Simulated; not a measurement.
(9,0) GaN nanotube: electronic bands.

Computed with an electronic-structure code: DFT PBE, plane waves, PAW; relaxation at a fixed period. Settings: stretch 1.02, cutoff 420 eV, 1×1×11 k-mesh, Fermi-Dirac occupations, smearing width 0.05 eV, PAW set soft 2. Values taken over the cell's volume include its vacuum. The program's warnings: k point list ram cut and stress SCF threshold loose.

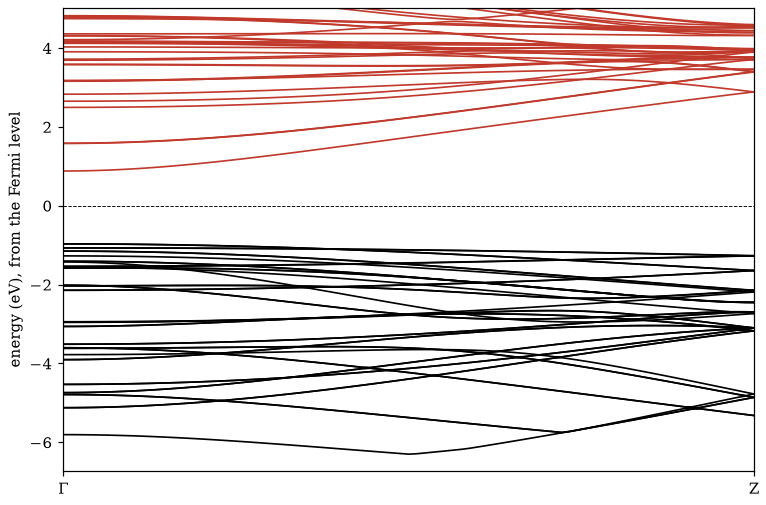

Electronic bands along the path; lines of filled and empty bands in two colours.

Question: What are the main numbers here, and why do they look so?

The 324 valence electrons fill 162 bands exactly, which allows a gap. The path shows a direct gap of 1.85 eV (valence top at Γ, conduction bottom at Γ).

The electronic bands at the labelled points (eV, zero at the Fermi level; v1 is the highest filled band, c1 the lowest empty one):

| point | v4 | v3 | v2 | v1 | c1 | c2 | c3 | c4 |
| --- | --- | --- | --- | --- | --- | --- | --- | --- |
| Γ | -1.07 | -1.07 | -0.97 | -0.97 | 0.88 | 1.58 | 1.59 | 2.50 |
| Z | -1.27 | -1.27 | -1.27 | -1.27 | 2.89 | 2.89 | 3.39 | 3.39 |

Cost of the run (relaxation of atoms and bands, PBE, GaN, 36 atoms, k-mesh 1×1×11, cutoff 420 eV): 18 min of wall time on 4 threads of Arm Neoverse V1, shared host.

[Hosts, paths, dates, database ids (printed as entryN), source tags and the programs' standing remarks are cut or masked in the printed files.]
